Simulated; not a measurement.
CH6OSZn: several calculations on one system

**1. Relaxation**

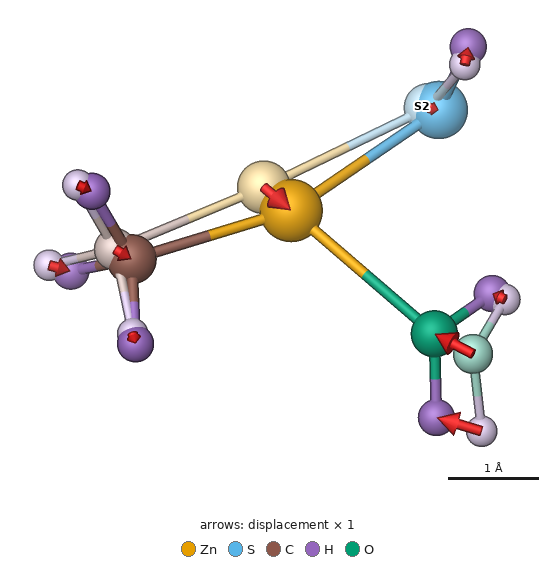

A relaxation of CH6OSZn. The starting structure is drawn faded, the final one solid; red arrows show the displacements, at their true length. The two geometries are superimposed by the best rigid fit.

Style: ball-and-stick. Shown at a tilt.

The run was meant to prepare an end point of a later path (reaction) calculation, from a guessed geometry; whether the relaxed structure still is that end point isn't judged here.

The calculation used RKS B3LYP-D4/def2-SVP. (no spin polarisation; force threshold 0.03 eV/Å; at most 50 steps)

What happened in the run?

The largest move after the best rigid fit is that of an H atom, 0.53 Å. By element the largest moves are H 0.53 Å, O 0.51 Å, Zn 0.44 Å, C 0.22 Å, S 0.12 Å. Near-neighbour distances that change, for instance: O–Zn 3.171 → 2.233 Å, S–Zn 2.258 → 2.280 Å, C–Zn 1.951 → 1.962 Å, H–O 0.972 → 0.980 Å. New bonds form, among them: O–Zn (3.17 → 2.23 Å). Among the angles between lasting bonds that change: S–Zn–C 176.2° → 160.7°, H–O–H 103.3° → 106.6°. After 6 accepted moves (7 points after the start) the energy has fallen by 6.13 kcal/mol. The largest force component goes from 0.36 to 0.022 eV/Å. The line search rejected the trial step at point 4 of the run, counted from 0. The run took 17 s on 2 threads of Intel(R) Xeon(R) 6975P-C (Granite Rapids) (shared host), peak memory 0.27 GiB.

Limits of the set-up: the start holds two separate molecules, 2.7 Å apart at their closest, whose relative position is a soft coordinate.

**2. Relaxation**

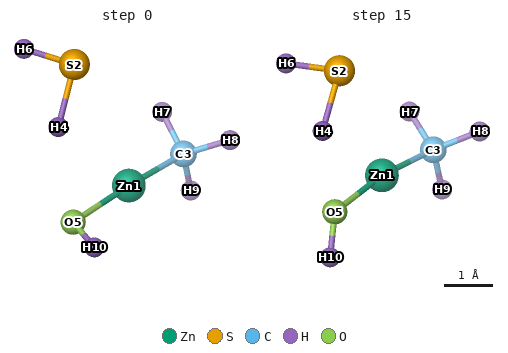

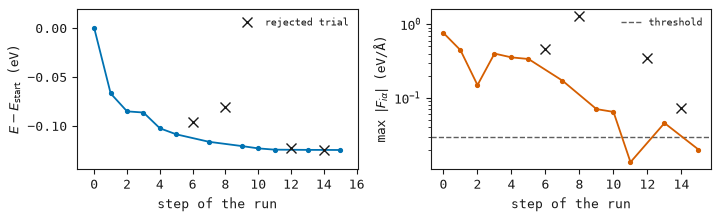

First and last geometry of a relaxation of CH6OSZn, with the history of the run. Style: ball-and-stick. Shown from a free direction.

The run was meant to prepare an end point of a later path (reaction) calculation, from a guessed geometry; whether the relaxed structure still is that end point isn't judged here.

Theory: RKS B3LYP-D4/def2-SVP. (no spin polarisation; force threshold 0.03 eV/Å; at most 50 steps)

Q: Read the history and describe the run.

A: It converged. Over 11 accepted moves (15 points after the start) the energy falls by 0.124 eV. The largest force component goes from 0.76 to 0.02 eV/Å. The line search rejected the trial steps at points 6, 8, 12, 14 of the run, counted from 0. The forces were under the threshold at step 11 (counted from 0), but the run went on from there. The atom that moves furthest after the best rigid fit is H10 (0.54 Å). By element the largest moves are H 0.54 Å, S 0.44 Å, O 0.43 Å, Zn 0.31 Å, C 0.16 Å. Among the contacts that change: Zn1–S2 3.568 → 2.896 Å, Zn1–O5 1.853 → 1.821 Å, S2–H4 1.359 → 1.374 Å, Zn1–C3 1.939 → 1.944 Å. Among the angles between lasting bonds that change: Zn1–O5–H10 113.0° → 120.0°, C3–Zn1–O5 173.6° → 171.0°. The run took 31 s on 2 threads of Intel(R) Xeon(R) 6975P-C (Granite Rapids) (shared host), peak memory 0.26 GiB.

Limits of the set-up: the start holds two separate molecules, 2.3 Å apart at their closest, whose relative position is a soft coordinate.

**3. Path**

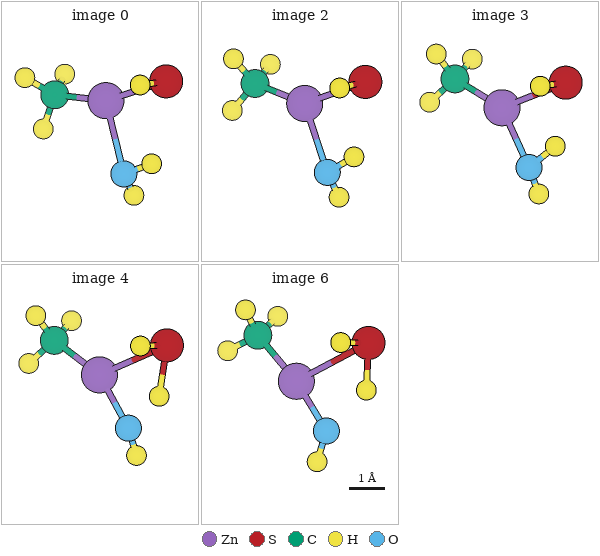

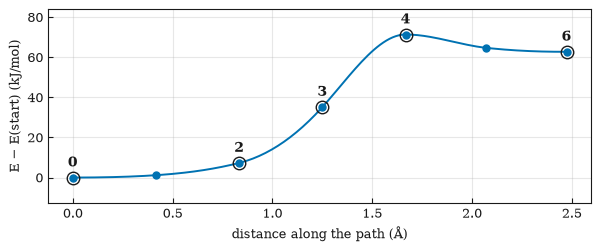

A nudged-elastic-band calculation for CH₆OSZn. Images are numbered from 0 (start) to 6 (end). The picture is a ball-and-stick view, seen from a free direction.

Method: RKS B3LYP-D4/def2-SVP. Run with 5 movable images; climbing image; force threshold 0.03 eV/Å; iteration limit 60; starting path through a guess of the saddle point.

### Read off the barrier and say what moves.

A hydrogen atom shifts from one atom to another. Breaking: H–O (0.98 → 1.87 Å). Forming: H–S (2.47 → 1.37 Å). The highest point, image 4, lies 71.4 kJ/mol above the start and 8.6 kJ/mol above the end; the end is at +62.7 kJ/mol relative to the start. The band converged in 14 iterations, with a climbing image at the top. At the top, the vibrational analysis gives one imaginary mode (560i cm⁻¹), as a transition state must have.

Cost: 2.1 min on 2 threads of Intel(R) Xeon(R) 6975P-C (Granite Rapids), with other jobs on the host, peak memory 0.28 GiB.
